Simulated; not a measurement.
## BNH5ClO: molecular dynamics (part 1 of 3)

BNH5ClO, computed with RHF/def2-SVP.

It belongs to a series of runs on one base structure; here: dynamics from the highest image of the converged band.

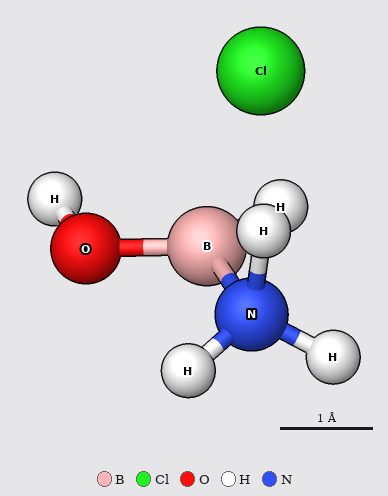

Fig. 1: The structure as given in the input (ball-and-stick view, seen at a tilt).

### The input
```yaml
crystal:
  periodic: [false, false, false]
  atoms:
    - { symbol: B, position_ang: [0.153959, 0.445632, -0.210592] }
    - { symbol: Cl, position_ang: [-0.480135, -0.33292, 2.563934] }
    - { symbol: O, position_ang: [1.364392, -0.018159, -0.495621] }
    - { symbol: H, position_ang: [1.398065, -0.836948, -0.966136] }
    - { symbol: H, position_ang: [-0.871823, 0.075031, -0.681174] }
    - { symbol: "N", position_ang: [0.144237, 1.667771, 0.681591] }
    - { symbol: H, position_ang: [1.040886, 2.120125, 0.769655] }
    - { symbol: H, position_ang: [-0.584652, 2.336911, 0.496234] }
    - { symbol: H, position_ang: [-0.09743, 1.118456, 1.62661] }
basis:
  gaussian: { orbitals: def2-SVP }
hamiltonian:
  xc: hf
md:
  timestep: 0.5
  n_steps: 200
  ensemble: nve
  temperature: 300.0
  initial_velocities: maxwell_boltzmann
  seed: 4628
```

Run on 1 thread of Arm Neoverse V2, 24 GiB of memory available, shared host.

Launched with:
```bash
dft run input.yaml --threads 1 --pin off --max-ram 2048MiB --backend cpu --events-out ev --progress --plain --runs-dir out
```

### The program's output
```
Engine: dft, aarch64-unknown-linux-gnu
Functional definition: HF
  exchange = exact_x
  correlation = 0
908 factors; integrals over basis functions are off by at most 3.4e-4 eV
mean field evaluation 1: about -16765.0540 eV, gradient 3.6e1 eV
mean field evaluation 2: about -16765.1682 eV, gradient 3.6e1 eV
mean field evaluation 4: about -16768.1645 eV, gradient 3.6e0 eV
mean field evaluation 8: about -16768.2094 eV, gradient 1.6e-4 eV
mean field -16768.20935617 eV, -616.2203279388 hartree, gradient 5.7e-5 eV, S^2 0.000000; 0 other end points of the search recorded, 0 dependent functions left out
the calculation of the forces begins
reference -16768.20935617 eV, -616.2203279388 hartree; 21, 21 occupied and 64, 64 virtual orbitals, 908 factors
md step     0: t =     0.00 fs  T =   300.0 K  F+E_penalty+E_count = -16768.20935617 eV  E_kin = 0.271446 eV  conserved = -16767.93791017 eV  (34 SCF iters)
these checks for a lower state are left out or cut short: starts, cluster_reference, orbital_swaps, neighbouring_geometries, increment
908 factors; integrals over basis functions are off by at most 3.3e-4 eV
mean field evaluation 16: about -16768.1950 eV, gradient 9.9e-3 eV
mean field -16768.19502032 eV, -616.2198011060 hartree, gradient 9.5e-6 eV, S^2 0.000000; 0 other end points of the search recorded, 0 dependent functions left out
the calculation of the forces begins
reference -16768.19502032 eV, -616.2198011060 hartree; 21, 21 occupied and 64, 64 virtual orbitals, 908 factors
md step     1: t =     0.50 fs  T =   284.7 K  F+E_penalty+E_count = -16768.19502032 eV  E_kin = 0.257633 eV  conserved = -16767.93738715 eV  (36 SCF iters)
[... from here on the SCF iterations and repeated set-up lines of each step are left out, up to the last step ...]
md step     2: t =     1.00 fs  T =   246.5 K  F+E_penalty+E_count = -16768.15936239 eV  E_kin = 0.223004 eV  conserved = -16767.93635862 eV  (37 SCF iters)
md step     3: t =     1.50 fs  T =   202.0 K  F+E_penalty+E_count = -16768.11808034 eV  E_kin = 0.182774 eV  conserved = -16767.93530614 eV  (38 SCF iters)
md step     4: t =     2.00 fs  T =   168.8 K  F+E_penalty+E_count = -16768.08745153 eV  E_kin = 0.152770 eV  conserved = -16767.93468155 eV  (37 SCF iters)
md step     5: t =     2.50 fs  T =   157.5 K  F+E_penalty+E_count = -16768.07723702 eV  E_kin = 0.142523 eV  conserved = -16767.93471389 eV  (38 SCF iters)
md step     6: t =     3.00 fs  T =   167.7 K  F+E_penalty+E_count = -16768.08705260 eV  E_kin = 0.151741 eV  conserved = -16767.93531169 eV  (38 SCF iters)
md step     7: t =     3.50 fs  T =   189.5 K  F+E_penalty+E_count = -16768.10764649 eV  E_kin = 0.171479 eV  conserved = -16767.93616726 eV  (38 SCF iters)
md step     8: t =     4.00 fs  T =   208.5 K  F+E_penalty+E_count = -16768.12562441 eV  E_kin = 0.188680 eV  conserved = -16767.93694428 eV  (36 SCF iters)
md step     9: t =     4.50 fs  T =   211.7 K  F+E_penalty+E_count = -16768.12887676 eV  E_kin = 0.191512 eV  conserved = -16767.93736455 eV  (36 SCF iters)
md step    10: t =     5.00 fs  T =   192.3 K  F+E_penalty+E_count = -16768.11120109 eV  E_kin = 0.173995 eV  conserved = -16767.93720621 eV  (36 SCF iters)
md step    11: t =     5.50 fs  T =   154.0 K  F+E_penalty+E_count = -16768.07575858 eV  E_kin = 0.139370 eV  conserved = -16767.93638816 eV  (38 SCF iters)
md step    12: t =     6.00 fs  T =   111.3 K  F+E_penalty+E_count = -16768.03588222 eV  E_kin = 0.100692 eV  conserved = -16767.93519061 eV  (38 SCF iters)
md step    13: t =     6.50 fs  T =    83.9 K  F+E_penalty+E_count = -16768.01024588 eV  E_kin = 0.075932 eV  conserved = -16767.93431392 eV  (37 SCF iters)
md step    14: t =     7.00 fs  T =    85.9 K  F+E_penalty+E_count = -16768.01216254 eV  E_kin = 0.077740 eV  conserved = -16767.93442293 eV  (37 SCF iters)
md step    15: t =     7.50 fs  T =   115.4 K  F+E_penalty+E_count = -16768.03988965 eV  E_kin = 0.104390 eV  conserved = -16767.93549934 eV  (38 SCF iters)
md step    16: t =     8.00 fs  T =   154.9 K  F+E_penalty+E_count = -16768.07697818 eV  E_kin = 0.140156 eV  conserved = -16767.93682219 eV  (38 SCF iters)
md step    17: t =     8.50 fs  T =   182.7 K  F+E_penalty+E_count = -16768.10290076 eV  E_kin = 0.165288 eV  conserved = -16767.93761233 eV  (38 SCF iters)
md step    18: t =     9.00 fs  T =   185.0 K  F+E_penalty+E_count = -16768.10492066 eV  E_kin = 0.167376 eV  conserved = -16767.93754423 eV  (36 SCF iters)
md step    19: t =     9.50 fs  T =   162.2 K  F+E_penalty+E_count = -16768.08348353 eV  E_kin = 0.146718 eV  conserved = -16767.93676582 eV  (37 SCF iters)
md step    20: t =    10.00 fs  T =   126.6 K  F+E_penalty+E_count = -16768.05024457 eV  E_kin = 0.114543 eV  conserved = -16767.93570198 eV  (37 SCF iters)
md step    21: t =    10.50 fs  T =    95.8 K  F+E_penalty+E_count = -16768.02150469 eV  E_kin = 0.086648 eV  conserved = -16767.93485705 eV  (37 SCF iters)
md step    22: t =    11.00 fs  T =    83.7 K  F+E_penalty+E_count = -16768.01032152 eV  E_kin = 0.075721 eV  conserved = -16767.93460044 eV  (37 SCF iters)
md step    23: t =    11.50 fs  T =    94.8 K  F+E_penalty+E_count = -16768.02073661 eV  E_kin = 0.085747 eV  conserved = -16767.93498978 eV  (37 SCF iters)
md step    24: t =    12.00 fs  T =   122.7 K  F+E_penalty+E_count = -16768.04676855 eV  E_kin = 0.110983 eV  conserved = -16767.93578527 eV  (37 SCF iters)
md step    25: t =    12.50 fs  T =   154.0 K  F+E_penalty+E_count = -16768.07599344 eV  E_kin = 0.139353 eV  conserved = -16767.93664078 eV  (37 SCF iters)
md step    26: t =    13.00 fs  T =   174.3 K  F+E_penalty+E_count = -16768.09498811 eV  E_kin = 0.157728 eV  conserved = -16767.93726009 eV  (37 SCF iters)
md step    27: t =    13.50 fs  T =   173.3 K  F+E_penalty+E_count = -16768.09423247 eV  E_kin = 0.156820 eV  conserved = -16767.93741267 eV  (38 SCF iters)
md step    28: t =    14.00 fs  T =   149.2 K  F+E_penalty+E_count = -16768.07190267 eV  E_kin = 0.134966 eV  conserved = -16767.93693674 eV  (37 SCF iters)
md step    29: t =    14.50 fs  T =   110.8 K  F+E_penalty+E_count = -16768.03616547 eV  E_kin = 0.100275 eV  conserved = -16767.93589075 eV  (37 SCF iters)
md step    30: t =    15.00 fs  T =    76.2 K  F+E_penalty+E_count = -16768.00370440 eV  E_kin = 0.068948 eV  conserved = -16767.93475641 eV  (37 SCF iters)
md step    31: t =    15.50 fs  T =    63.8 K  F+E_penalty+E_count = -16767.99198265 eV  E_kin = 0.057689 eV  conserved = -16767.93429391 eV  (38 SCF iters)
md step    32: t =    16.00 fs  T =    80.7 K  F+E_penalty+E_count = -16768.00792354 eV  E_kin = 0.073008 eV  conserved = -16767.93491539 eV  (37 SCF iters)
md step    33: t =    16.50 fs  T =   116.9 K  F+E_penalty+E_count = -16768.04202787 eV  E_kin = 0.105797 eV  conserved = -16767.93623087 eV  (37 SCF iters)
md step    34: t =    17.00 fs  T =   151.2 K  F+E_penalty+E_count = -16768.07415856 eV  E_kin = 0.136773 eV  conserved = -16767.93738560 eV  (36 SCF iters)
md step    35: t =    17.50 fs  T =   164.2 K  F+E_penalty+E_count = -16768.08628999 eV  E_kin = 0.148540 eV  conserved = -16767.93774982 eV  (36 SCF iters)
md step    36: t =    18.00 fs  T =   149.3 K  F+E_penalty+E_count = -16768.07231202 eV  E_kin = 0.135084 eV  conserved = -16767.93722851 eV  (37 SCF iters)
md step    37: t =    18.50 fs  T =   114.6 K  F+E_penalty+E_count = -16768.03985856 eV  E_kin = 0.103700 eV  conserved = -16767.93615861 eV  (36 SCF iters)
md step    38: t =    19.00 fs  T =    77.5 K  F+E_penalty+E_count = -16768.00524876 eV  E_kin = 0.070160 eV  conserved = -16767.93508887 eV  (35 SCF iters)
md step    39: t =    19.50 fs  T =    55.7 K  F+E_penalty+E_count = -16767.98496588 eV  E_kin = 0.050440 eV  conserved = -16767.93452600 eV  (37 SCF iters)
md step    40: t =    20.00 fs  T =    58.7 K  F+E_penalty+E_count = -16767.98778773 eV  E_kin = 0.053109 eV  conserved = -16767.93467859 eV  (27 SCF iters)
md step    41: t =    20.50 fs  T =    84.1 K  F+E_penalty+E_count = -16768.01146341 eV  E_kin = 0.076085 eV  conserved = -16767.93537861 eV  (37 SCF iters)
md step    42: t =    21.00 fs  T =   120.3 K  F+E_penalty+E_count = -16768.04510847 eV  E_kin = 0.108846 eV  conserved = -16767.93626223 eV  (38 SCF iters)
md step    43: t =    21.50 fs  T =   152.3 K  F+E_penalty+E_count = -16768.07477495 eV  E_kin = 0.137773 eV  conserved = -16767.93700204 eV  (37 SCF iters)
md step    44: t =    22.00 fs  T =   167.3 K  F+E_penalty+E_count = -16768.08878201 eV  E_kin = 0.151408 eV  conserved = -16767.93737413 eV  (37 SCF iters)
md step    45: t =    22.50 fs  T =   159.5 K  F+E_penalty+E_count = -16768.08154903 eV  E_kin = 0.144338 eV  conserved = -16767.93721102 eV  (37 SCF iters)
md step    46: t =    23.00 fs  T =   132.4 K  F+E_penalty+E_count = -16768.05624690 eV  E_kin = 0.119800 eV  conserved = -16767.93644706 eV  (37 SCF iters)
md step    47: t =    23.50 fs  T =    99.5 K  F+E_penalty+E_count = -16768.02539460 eV  E_kin = 0.090074 eV  conserved = -16767.93532030 eV  (37 SCF iters)
md step    48: t =    24.00 fs  T =    79.8 K  F+E_penalty+E_count = -16768.00665665 eV  E_kin = 0.072194 eV  conserved = -16767.93446265 eV  (38 SCF iters)
md step    49: t =    24.50 fs  T =    86.9 K  F+E_penalty+E_count = -16768.01310908 eV  E_kin = 0.078588 eV  conserved = -16767.93452115 eV  (37 SCF iters)
md step    50: t =    25.00 fs  T =   119.6 K  F+E_penalty+E_count = -16768.04378109 eV  E_kin = 0.108245 eV  conserved = -16767.93553641 eV  (37 SCF iters)
md step    51: t =    25.50 fs  T =   161.7 K  F+E_penalty+E_count = -16768.08318885 eV  E_kin = 0.146345 eV  conserved = -16767.93684415 eV  (38 SCF iters)
md step    52: t =    26.00 fs  T =   191.8 K  F+E_penalty+E_count = -16768.11117937 eV  E_kin = 0.173533 eV  conserved = -16767.93764661 eV  (36 SCF iters)
md step    53: t =    26.50 fs  T =   196.1 K  F+E_penalty+E_count = -16768.11503326 eV  E_kin = 0.177474 eV  conserved = -16767.93755879 eV  (36 SCF iters)
md step    54: t =    27.00 fs  T =   175.7 K  F+E_penalty+E_count = -16768.09566125 eV  E_kin = 0.158952 eV  conserved = -16767.93670887 eV  (36 SCF iters)
md step    55: t =    27.50 fs  T =   144.0 K  F+E_penalty+E_count = -16768.06587215 eV  E_kin = 0.130297 eV  conserved = -16767.93557509 eV  (37 SCF iters)
md step    56: t =    28.00 fs  T =   119.7 K  F+E_penalty+E_count = -16768.04301518 eV  E_kin = 0.108275 eV  conserved = -16767.93474008 eV  (37 SCF iters)
md step    57: t =    28.50 fs  T =   116.5 K  F+E_penalty+E_count = -16768.03997417 eV  E_kin = 0.105386 eV  conserved = -16767.93458822 eV  (37 SCF iters)
md step    58: t =    29.00 fs  T =   137.2 K  F+E_penalty+E_count = -16768.05920042 eV  E_kin = 0.124099 eV  conserved = -16767.93510115 eV  (35 SCF iters)
md step    59: t =    29.50 fs  T =   173.4 K  F+E_penalty+E_count = -16768.09280808 eV  E_kin = 0.156863 eV  conserved = -16767.93594528 eV  (37 SCF iters)
md step    60: t =    30.00 fs  T =   210.9 K  F+E_penalty+E_count = -16768.12753186 eV  E_kin = 0.190785 eV  conserved = -16767.93674643 eV  (37 SCF iters)
md step    61: t =    30.50 fs  T =   235.8 K  F+E_penalty+E_count = -16768.15061515 eV  E_kin = 0.213360 eV  conserved = -16767.93725532 eV  (36 SCF iters)
md step    62: t =    31.00 fs  T =   239.5 K  F+E_penalty+E_count = -16768.15403559 eV  E_kin = 0.216716 eV  conserved = -16767.93731970 eV  (37 SCF iters)
md step    63: t =    31.50 fs  T =   221.3 K  F+E_penalty+E_count = -16768.13711531 eV  E_kin = 0.200273 eV  conserved = -16767.93684277 eV  (37 SCF iters)
md step    64: t =    32.00 fs  T =   190.0 K  F+E_penalty+E_count = -16768.10783551 eV  E_kin = 0.171938 eV  conserved = -16767.93589801 eV  (37 SCF iters)
md step    65: t =    32.50 fs  T =   161.7 K  F+E_penalty+E_count = -16768.08119526 eV  E_kin = 0.146292 eV  conserved = -16767.93490328 eV  (37 SCF iters)
md step    66: t =    33.00 fs  T =   152.5 K  F+E_penalty+E_count = -16768.07248771 eV  E_kin = 0.137979 eV  conserved = -16767.93450830 eV  (37 SCF iters)
md step    67: t =    33.50 fs  T =   168.6 K  F+E_penalty+E_count = -16768.08760848 eV  E_kin = 0.152533 eV  conserved = -16767.93507538 eV  (37 SCF iters)
md step    68: t =    34.00 fs  T =   200.7 K  F+E_penalty+E_count = -16768.11789045 eV  E_kin = 0.181611 eV  conserved = -16767.93627979 eV  (37 SCF iters)
md step    69: t =    34.50 fs  T =   229.4 K  F+E_penalty+E_count = -16768.14496419 eV  E_kin = 0.207603 eV  conserved = -16767.93736078 eV  (37 SCF iters)
md step    70: t =    35.00 fs  T =   237.0 K  F+E_penalty+E_count = -16768.15212334 eV  E_kin = 0.214413 eV  conserved = -16767.93771018 eV  (37 SCF iters)
md step    71: t =    35.50 fs  T =   217.2 K  F+E_penalty+E_count = -16768.13371406 eV  E_kin = 0.196521 eV  conserved = -16767.93719333 eV  (37 SCF iters)
md step    72: t =    36.00 fs  T =   178.3 K  F+E_penalty+E_count = -16768.09743886 eV  E_kin = 0.161317 eV  conserved = -16767.93612193 eV  (38 SCF iters)
md step    73: t =    36.50 fs  T =   137.7 K  F+E_penalty+E_count = -16768.05963799 eV  E_kin = 0.124570 eV  conserved = -16767.93506764 eV  (38 SCF iters)
md step    74: t =    37.00 fs  T =   112.6 K  F+E_penalty+E_count = -16768.03648470 eV  E_kin = 0.101918 eV  conserved = -16767.93456633 eV  (38 SCF iters)
md step    75: t =    37.50 fs  T =   111.6 K  F+E_penalty+E_count = -16768.03577131 eV  E_kin = 0.100968 eV  conserved = -16767.93480285 eV  (37 SCF iters)
md step    76: t =    38.00 fs  T =   130.9 K  F+E_penalty+E_count = -16768.05397176 eV  E_kin = 0.118431 eV  conserved = -16767.93554060 eV  (37 SCF iters)
md step    77: t =    38.50 fs  T =   158.3 K  F+E_penalty+E_count = -16768.07963302 eV  E_kin = 0.143264 eV  conserved = -16767.93636891 eV  (35 SCF iters)
md step    78: t =    39.00 fs  T =   179.8 K  F+E_penalty+E_count = -16768.09963162 eV  E_kin = 0.162656 eV  conserved = -16767.93697528 eV  (37 SCF iters)
md step    79: t =    39.50 fs  T =   184.7 K  F+E_penalty+E_count = -16768.10428118 eV  E_kin = 0.167082 eV  conserved = -16767.93719907 eV  (36 SCF iters)
md step    80: t =    40.00 fs  T =   169.4 K  F+E_penalty+E_count = -16768.09019633 eV  E_kin = 0.153246 eV  conserved = -16767.93695053 eV  (36 SCF iters)
md step    81: t =    40.50 fs  T =   138.7 K  F+E_penalty+E_count = -16768.06175101 eV  E_kin = 0.125532 eV  conserved = -16767.93621878 eV  (37 SCF iters)
md step    82: t =    41.00 fs  T =   105.7 K  F+E_penalty+E_count = -16768.03087599 eV  E_kin = 0.095649 eV  conserved = -16767.93522725 eV  (37 SCF iters)
md step    83: t =    41.50 fs  T =    86.9 K  F+E_penalty+E_count = -16768.01313946 eV  E_kin = 0.078633 eV  conserved = -16767.93450657 eV  (37 SCF iters)
md step    84: t =    42.00 fs  T =    93.9 K  F+E_penalty+E_count = -16768.01953376 eV  E_kin = 0.084938 eV  conserved = -16767.93459621 eV  (37 SCF iters)
md step    85: t =    42.50 fs  T =   124.9 K  F+E_penalty+E_count = -16768.04857108 eV  E_kin = 0.113029 eV  conserved = -16767.93554204 eV  (37 SCF iters)
md step    86: t =    43.00 fs  T =   164.7 K  F+E_penalty+E_count = -16768.08576982 eV  E_kin = 0.148984 eV  conserved = -16767.93678558 eV  (37 SCF iters)
md step    87: t =    43.50 fs  T =   192.8 K  F+E_penalty+E_count = -16768.11201656 eV  E_kin = 0.174414 eV  conserved = -16767.93760248 eV  (36 SCF iters)
md step    88: t =    44.00 fs  T =   195.6 K  F+E_penalty+E_count = -16768.11457354 eV  E_kin = 0.176992 eV  conserved = -16767.93758105 eV  (36 SCF iters)
md step    89: t =    44.50 fs  T =   173.3 K  F+E_penalty+E_count = -16768.09356867 eV  E_kin = 0.156789 eV  conserved = -16767.93677964 eV  (36 SCF iters)
md step    90: t =    45.00 fs  T =   138.8 K  F+E_penalty+E_count = -16768.06121413 eV  E_kin = 0.125566 eV  conserved = -16767.93564783 eV  (37 SCF iters)
md step    91: t =    45.50 fs  T =   110.6 K  F+E_penalty+E_count = -16768.03486148 eV  E_kin = 0.100059 eV  conserved = -16767.93480202 eV  (37 SCF iters)
md step    92: t =    46.00 fs  T =   102.6 K  F+E_penalty+E_count = -16768.02754318 eV  E_kin = 0.092873 eV  conserved = -16767.93467023 eV  (37 SCF iters)
md step    93: t =    46.50 fs  T =   117.4 K  F+E_penalty+E_count = -16768.04142159 eV  E_kin = 0.106196 eV  conserved = -16767.93522586 eV  (37 SCF iters)
md step    94: t =    47.00 fs  T =   145.8 K  F+E_penalty+E_count = -16768.06801157 eV  E_kin = 0.131927 eV  conserved = -16767.93608415 eV  (38 SCF iters)
md step    95: t =    47.50 fs  T =   173.5 K  F+E_penalty+E_count = -16768.09386611 eV  E_kin = 0.157031 eV  conserved = -16767.93683552 eV  (36 SCF iters)
md step    96: t =    48.00 fs  T =   187.6 K  F+E_penalty+E_count = -16768.10698079 eV  E_kin = 0.169737 eV  conserved = -16767.93724401 eV  (37 SCF iters)
md step    97: t =    48.50 fs  T =   180.8 K  F+E_penalty+E_count = -16768.10083252 eV  E_kin = 0.163627 eV  conserved = -16767.93720577 eV  (35 SCF iters)
md step    98: t =    49.00 fs  T =   154.3 K  F+E_penalty+E_count = -16768.07627351 eV  E_kin = 0.139599 eV  conserved = -16767.93667499 eV  (36 SCF iters)
md step    99: t =    49.50 fs  T =   117.5 K  F+E_penalty+E_count = -16768.04209603 eV  E_kin = 0.106352 eV  conserved = -16767.93574378 eV  (37 SCF iters)
md step   100: t =    50.00 fs  T =    86.6 K  F+E_penalty+E_count = -16768.01312909 eV  E_kin = 0.078332 eV  conserved = -16767.93479684 eV  (37 SCF iters)
md step   101: t =    50.50 fs  T =    76.9 K  F+E_penalty+E_count = -16768.00399824 eV  E_kin = 0.069572 eV  conserved = -16767.93442575 eV  (37 SCF iters)
md step   102: t =    51.00 fs  T =    94.2 K  F+E_penalty+E_count = -16768.02024064 eV  E_kin = 0.085263 eV  conserved = -16767.93497744 eV  (37 SCF iters)
md step   103: t =    51.50 fs  T =   129.5 K  F+E_penalty+E_count = -16768.05334493 eV  E_kin = 0.117170 eV  conserved = -16767.93617508 eV  (37 SCF iters)
md step   104: t =    52.00 fs  T =   163.2 K  F+E_penalty+E_count = -16768.08497028 eV  E_kin = 0.147669 eV  conserved = -16767.93730143 eV  (37 SCF iters)
md step   105: t =    52.50 fs  T =   176.8 K  F+E_penalty+E_count = -16768.09774238 eV  E_kin = 0.160017 eV  conserved = -16767.93772523 eV  (37 SCF iters)
md step   106: t =    53.00 fs  T =   163.3 K  F+E_penalty+E_count = -16768.08498995 eV  E_kin = 0.147746 eV  conserved = -16767.93724392 eV  (38 SCF iters)
md step   107: t =    53.50 fs  T =   130.3 K  F+E_penalty+E_count = -16768.05401106 eV  E_kin = 0.117883 eV  conserved = -16767.93612809 eV  (38 SCF iters)
md step   108: t =    54.00 fs  T =    96.1 K  F+E_penalty+E_count = -16768.02190611 eV  E_kin = 0.086921 eV  conserved = -16767.93498497 eV  (38 SCF iters)
```

Cost: the run behind this (9 atoms in its input) took 3.4 min of wall time on one thread of Arm Neoverse V2. The machine was shared, and the program was a development build.
